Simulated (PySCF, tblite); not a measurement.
# C₆H₁₄S: changes of charge

What do calculations give for the changes of charge of C₆H₁₄S (`CCCSCCC`)?

Programs: tblite 0.8.0 and PySCF 2.14.0, with routines of our own; each step states its level. All values are computed. Atoms count from 0.

## Step 1: The starting structure

21 atoms, charge 0, multiplicity 1; geometry from: start built from the parent or by distance geometry.

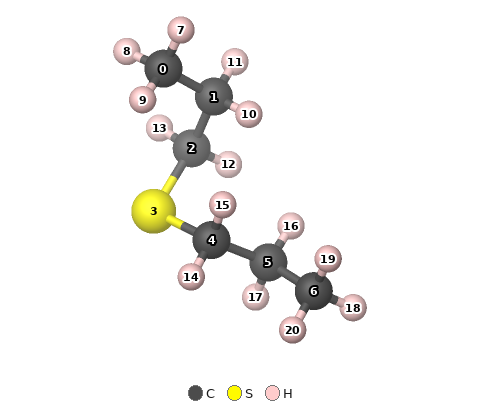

The starting geometry (carbon dark grey, sulfur yellow, hydrogen pink).

## Step 2: Relaxing the molecule with GFN2-xTB

Job settings and geometry (Å):

```
{"job": {"kind": "relax", "xc": "GFN2-xTB", "basis": "xTB"}, "charge": 0, "multiplicity": 1}
C     -2.748800     1.017700    -0.147800
C     -1.888800    -0.067000    -0.731800
C     -1.339900    -1.067300     0.341700
S     -0.353200    -0.322000     1.659600
C      1.016200     0.416800     0.754000
C      1.852700    -0.604500    -0.019800
C      3.068500     0.064900    -0.677000
H     -3.177300     1.628500    -0.952600
H     -3.585800     0.594700     0.431900
H     -2.213300     1.701300     0.510100
H     -1.056300     0.367100    -1.275300
H     -2.473200    -0.649900    -1.442200
H     -0.792600    -1.851500    -0.130000
H     -2.202900    -1.554200     0.810100
H      1.638900     0.959000     1.475100
H      0.618900     1.188100     0.088500
H      1.275500    -1.086200    -0.790200
H      2.215700    -1.394100     0.669200
H      3.659900    -0.679100    -1.197600
H      2.762300     0.829200    -1.371700
H      3.705600     0.542400     0.087900
```

Run with:

```sh
$ OMP_NUM_THREADS=1 python redox_run.py task.json out
```

This one command runs all jobs of the session in turn.

The log of the run:

```text
step      E/eV     max force
  0    -632.05283    1.589
  1    -632.13104    0.463
  2    -632.14169    0.273
  3    -632.15123    0.226
  4    -632.15683    0.232
  5    -632.16111    0.171
  6    -632.16318    0.083
  7    -632.16428    0.090
  8    -632.16516    0.092
  9    -632.16589    0.057
 10    -632.16639    0.047
 11    -632.16682    0.076
 12    -632.16734    0.098
 13    -632.16796    0.092
 14    -632.16851    0.058
 15    -632.16887    0.043
 16    -632.16914    0.036
 17    -632.16944    0.052
 18    -632.16976    0.049
 19    -632.17000    0.036
 20    -632.17016    0.031
 21    -632.17029    0.027
 22    -632.17043    0.031
 23    -632.17056    0.027
 24    -632.17067    0.032
 25    -632.17080    0.031
 26    -632.17098    0.035
 27    -632.17120    0.043
 28    -632.17140    0.031
 29    -632.17155    0.032
 30    -632.17169    0.032
 31    -632.17186    0.035
 32    -632.17206    0.040
 33    -632.17226    0.037
 34    -632.17245    0.031
 35    -632.17263    0.033
 36    -632.17280    0.034
 37    -632.17297    0.026
 38    -632.17311    0.029
 39    -632.17321    0.027
 40    -632.17330    0.022
 41    -632.17337    0.021
 42    -632.17342    0.017
 43    -632.17346    0.017
 44    -632.17350    0.016
 45    -632.17353    0.012
 46    -632.17356    0.014
 47    -632.17358    0.011
 48    -632.17360    0.013
 49    -632.17362    0.011
 50    -632.17363    0.009
```

Step by step: (not every step is listed)

```
step  energy from step 0 (eV)  largest force (eV/Å)
   0                   0.0000                1.5890
   1                  -0.0782                0.4630
   2                  -0.0889                0.2726
   3                  -0.0984                0.2262
   4                  -0.1040                0.2317
   5                  -0.1083                0.1706
   6                  -0.1104                0.0829
   7                  -0.1114                0.0903
   8                  -0.1123                0.0923
  11                  -0.1140                0.0758
  14                  -0.1157                0.0576
  17                  -0.1166                0.0520
  20                  -0.1173                0.0306
  23                  -0.1177                0.0267
  26                  -0.1182                0.0350
  29                  -0.1187                0.0317
  32                  -0.1192                0.0399
  35                  -0.1198                0.0328
  38                  -0.1203                0.0293
  41                  -0.1205                0.0212
  44                  -0.1207                0.0158
  45                  -0.1207                0.0124
  46                  -0.1207                0.0136
  47                  -0.1208                0.0114
  48                  -0.1208                0.0125
  49                  -0.1208                0.0112
  50                  -0.1208                0.0093
```

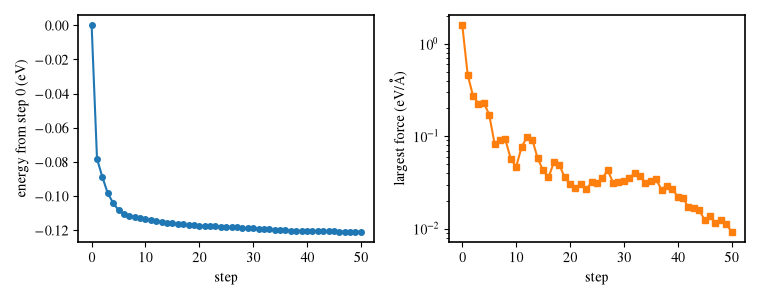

Energy and largest force along the relaxation.

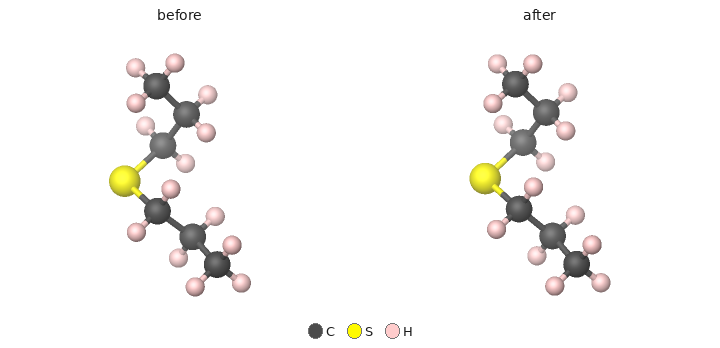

Before and after, at one scale.

Distances of close pairs at the start and the end, largest changes first:

```
  bond  before (Å)  after (Å)  change (Å)
 C1–C2       1.567      1.521      -0.045
C2–H12       1.066      1.091      +0.024
 S3–C4       1.800      1.824      +0.024
 C0–C1       1.502      1.523      +0.020
 C2–S3       1.807      1.826      +0.019
C5–H17       1.109      1.092      -0.017
C6–H20       1.104      1.088      -0.016
C5–H16       1.076      1.092      +0.016
```

The final coordinates are the input of the step that follows.

## Step 3: Harmonic vibrations with GFN2-xTB

Job settings and geometry (Å):

```
{"job": {"kind": "ir", "xc": "GFN2-xTB", "basis": "xTB"}, "charge": 0, "multiplicity": 1}
C     -2.771639     1.007134    -0.121066
C     -1.905665    -0.087201    -0.730522
C     -1.380581    -1.057694     0.317022
S     -0.370609    -0.278995     1.624318
C      1.019841     0.442095     0.689652
C      1.877403    -0.591435    -0.021933
C      3.101011     0.057573    -0.658821
H     -3.099187     1.704892    -0.887968
H     -3.649169     0.576129     0.355493
H     -2.211794     1.556353     0.632317
H     -1.068221     0.362187    -1.269575
H     -2.490964    -0.659816    -1.455532
H     -0.787106    -1.851158    -0.138455
H     -2.205267    -1.510165     0.867931
H      1.599825     0.962312     1.452225
H      0.621224     1.180564    -0.006386
H      1.290392    -1.087269    -0.798380
H      2.192765    -1.349795     0.697773
H      3.694372    -0.687884    -1.182859
H      2.800451     0.821874    -1.372898
H      3.725076     0.524184     0.100006
```

The log of the run:

```text
mode    cm-1     km/mol
  1      32.6      0.12
  2      62.2      0.19
  3      83.7      0.41
  4     153.2      1.45
  5     182.5      0.03
  6     213.9      2.92
  7     235.9      2.02
  8     248.0      0.38
  9     308.3      0.43
 10     368.9      0.93
 11     427.2      0.93
 12     667.3      4.95
 13     743.0      3.94
 14     760.7     10.63
 15     807.2      4.21
 16     855.4      4.22
 17     882.9      2.17
 18     937.9      4.54
 19     947.6      5.67
 20    1030.7      0.58
 21    1061.0     10.97
 22    1069.0      3.22
 23    1085.8      1.29
 24    1111.9      0.82
 25    1121.3      3.42
 26    1199.4      0.33
 27    1218.9      1.04
 28    1233.5      8.84
 29    1239.1      0.67
 30    1270.8      1.02
 31    1273.5     11.53
 32    1338.6      0.55
 33    1339.6      2.41
 34    1415.0      1.13
 35    1416.4      7.73
 36    1447.4      0.32
 37    1450.6      0.39
 38    1492.8      0.17
 39    1495.0      0.50
 40    1496.9      3.36
 41    1501.5      3.50
 42    1503.4      3.24
 43    1504.3      2.19
 44    2954.1     43.69
 45    2967.4      4.41
 46    2970.7     18.26
 47    2975.8     18.29
 48    2979.2     32.21
 49    2987.8     25.06
 50    2998.3     21.78
 51    2999.7     15.00
 52    3028.8     46.52
 53    3035.8     42.24
 54    3037.0     40.57
 55    3038.3     47.26
 56    3040.1     26.53
 57    3043.6     18.39
ZPE 492.212  H(298)-E 520.956  G(298)-E 401.047 kJ/mol  S 402.18 J/(mol K)
```

Which atoms move in the most intense modes:

```
cm⁻¹  km/mol                                   atoms
2954    43.7                      H11 74 %, H10 16 %
2979    32.2  H10 44 %, H12 18 %, H11 12 %, H15 11 %
2988    25.1                      H17 72 %, H16 11 %
3029    46.5                                H19 83 %
3036    42.2                      H20 59 %, H18 29 %
3037    40.6                        H8 73 %, H9 11 %
3038    47.3                        H7 71 %, H9 20 %
3040    26.5                      H18 62 %, H20 28 %
```

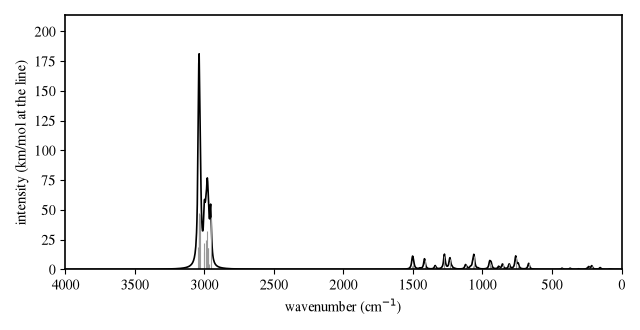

The infrared spectrum from these modes, unscaled. Lines are broadened to a width of 14 cm⁻¹ (Lorentzian).

## Step 4: Geometry optimisation at PBE0-D3(BJ)/def2-SVP

Settings changed since step 3:

```diff
@@ -1,2 +1,2 @@
-{"job": {"kind": "ir", "xc": "GFN2-xTB", "basis": "xTB"}, "charge": 0, "multiplicity": 1}
+{"job": {"xc": "PBE0", "basis": "def2-SVP", "d3": "d3bj", "grid": 1, "kind": "geom"}, "charge": 0, "multiplicity": 1}
 C     -2.771639     1.007134    -0.121066
```

The log of the run:

```text
step   0  E = -634.55270710  max force = 0.017682
step   1  E = -634.55503066  max force = 0.003585
step   2  E = -634.55509040  max force = 0.000289
step   3  E = -634.55509098  max force = 0.000149
optimisation converged
```

Wall time 44 s (1 thread of Arm Neoverse V2, shared host); peak memory 0.72 GiB.

Along the way:

```
step  energy from step 0 (eV)  largest force component (eV/Å)
   0                   0.0000                          0.9092
   1                  -0.0632                          0.1843
   2                  -0.0649                          0.0149
   3                  -0.0649                          0.0077
```

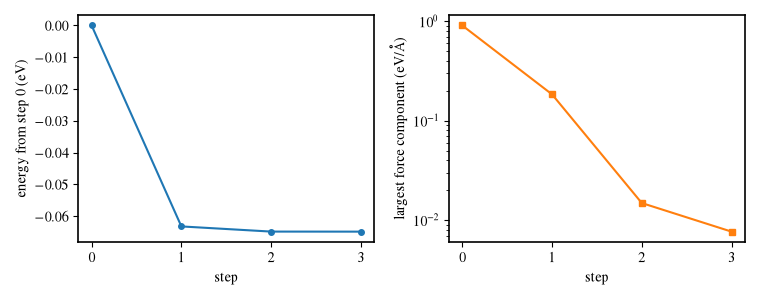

Energy and force, step by step.

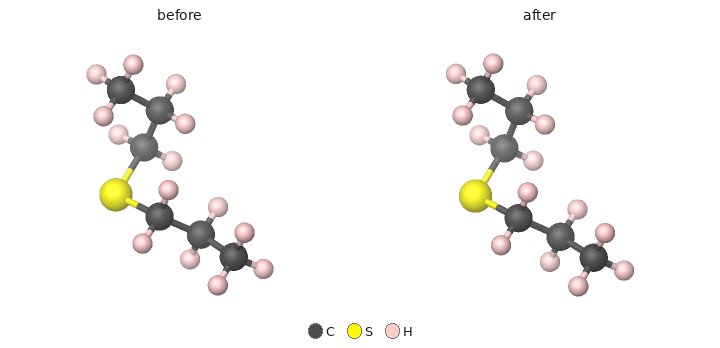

The geometry before (left) and after (right).

Distances of close pairs at the start and the end, largest changes first:

```
  bond  before (Å)  after (Å)  change (Å)
 C0–H8       1.088      1.102      +0.014
C6–H20       1.088      1.102      +0.014
C6–H19       1.088      1.102      +0.014
C6–H18       1.087      1.100      +0.013
 C0–H9       1.087      1.100      +0.013
 C0–H7       1.087      1.100      +0.013
C4–H15       1.090      1.103      +0.013
C2–H13       1.090      1.103      +0.012
```

The end geometry stands in the next job.

```
                         at the end point                value
  point group (found at 0.08 Å tolerance)                   C1
rotational constants (GHz, main isotopes)  3.307, 1.071, 0.953
                        dipole moment (D)                 1.65
```

## Step 5: Single point (C6H14S): wB97X-D3(BJ)/ma-def2-TZVP

Geometry: PBE0-D3(BJ)/def2-SVP.

Job settings and geometry (Å):

```
{"job": {"kind": "sp", "xc": "wB97X", "basis": "ma-def2-TZVP", "d3": "d3bj", "grid": 2}, "charge": 0, "multiplicity": 1}
C     -2.797025     1.028590    -0.140566
C     -1.910520    -0.057884    -0.724873
C     -1.371935    -1.043643     0.303498
S     -0.374348    -0.321972     1.640803
C      1.016167     0.396882     0.725780
C      1.902779    -0.604452     0.002450
C      3.103743     0.053238    -0.660624
H     -3.143498     1.725104    -0.918673
H     -3.687336     0.596661     0.344401
H     -2.255056     1.604581     0.624632
H     -1.066968     0.397975    -1.271786
H     -2.469391    -0.636763    -1.481019
H     -0.800519    -1.847923    -0.186291
H     -2.202646    -1.532029     0.839215
H      1.592580     0.930138     1.499549
H      0.646470     1.170176     0.031213
H      1.309343    -1.137619    -0.759437
H      2.231177    -1.370880     0.723731
H      3.723906    -0.685205    -1.190763
H      2.791865     0.813479    -1.394875
H      3.745562     0.555339     0.080993
```

The log of the run:

```text
coarse grid: 16824 points
cycle   1  E = -635.5132739270  dE =  7.025e-01  |g| = 2.946e-01  |ddm| = 3.111e+00
cycle   2  E = -635.5365575759  dE = -2.328e-02  |g| = 1.707e-01  |ddm| = 6.205e-01
cycle   3  E = -635.5430485019  dE = -6.491e-03  |g| = 4.665e-02  |ddm| = 2.071e-01
cycle   4  E = -635.5436529329  dE = -6.044e-04  |g| = 1.055e-02  |ddm| = 7.241e-02
cycle   5  E = -635.5436915237  dE = -3.859e-05  |g| = 3.742e-03  |ddm| = 2.697e-02
cycle   6  E = -635.5436964943  dE = -4.971e-06  |g| = 9.831e-04  |ddm| = 9.365e-03
final grid: 154208 points
cycle   7  E = -635.5279444334  dE = -6.685e-05  |g| = 4.112e-03  |ddm| = 7.662e-02
cycle   8  E = -635.5279464661  dE = -2.033e-06  |g| = 3.159e-03  |ddm| = 1.027e-02
cycle   9  E = -635.5279487240  dE = -2.258e-06  |g| = 2.895e-04  |ddm| = 2.776e-03
cycle  10  E = -635.5279487579  dE = -3.389e-08  |g| = 1.241e-04  |ddm| = 1.248e-03
cycle  11  E = -635.5279487624  dE = -4.555e-09  |g| = 3.145e-05  |ddm| = 2.595e-04
converged SCF energy = -635.5279487624
```

It took 30 s on 1 thread of Arm Neoverse V2, shared host; peak memory 1.6 GiB.

## Step 6: Single point (C6H14S+ (doublet)): wB97X-D3(BJ)/ma-def2-TZVP

Geometry: PBE0-D3(BJ)/def2-SVP, that of another charge or spin state.

Settings changed since step 5:

```diff
@@ -1,2 +1,2 @@
-{"job": {"kind": "sp", "xc": "wB97X", "basis": "ma-def2-TZVP", "d3": "d3bj", "grid": 2}, "charge": 0, "multiplicity": 1}
+{"job": {"kind": "sp", "xc": "wB97X", "basis": "ma-def2-TZVP", "d3": "d3bj", "grid": 2}, "charge": 1, "multiplicity": 2}
 C     -2.797025     1.028590    -0.140566
```

The log of the run:

```text
final grid: 154208 points
cycle   1  E = -635.2015715541  dE = -3.910e-02  |g| = 1.914e-01  |ddm| = 8.529e-01
cycle   2  E = -635.2120739746  dE = -1.050e-02  |g| = 1.317e-01  |ddm| = 4.022e-01
cycle   3  E = -635.2192029610  dE = -7.129e-03  |g| = 1.070e-02  |ddm| = 1.465e-01
cycle   4  E = -635.2193374007  dE = -1.344e-04  |g| = 5.988e-03  |ddm| = 2.274e-02
cycle   5  E = -635.2193983802  dE = -6.098e-05  |g| = 2.034e-03  |ddm| = 1.557e-02
cycle   6  E = -635.2194126017  dE = -1.422e-05  |g| = 8.925e-04  |ddm| = 7.618e-03
cycle   7  E = -635.2194143975  dE = -1.796e-06  |g| = 3.987e-04  |ddm| = 2.532e-03
cycle   8  E = -635.2194147793  dE = -3.818e-07  |g| = 1.101e-04  |ddm| = 1.450e-03
cycle   9  E = -635.2194148169  dE = -3.759e-08  |g| = 5.942e-05  |ddm| = 4.303e-04
cycle  10  E = -635.2194148278  dE = -1.098e-08  |g| = 3.761e-05  |ddm| = 1.673e-04
cycle  11  E = -635.2194148365  dE = -8.697e-09  |g| = 2.056e-05  |ddm| = 2.052e-04
converged SCF energy = -635.2194148365
```

It took 57 s on 1 thread of Arm Neoverse V2, shared host; peak memory 1.8 GiB.

(Continued in part 2 of 3.)
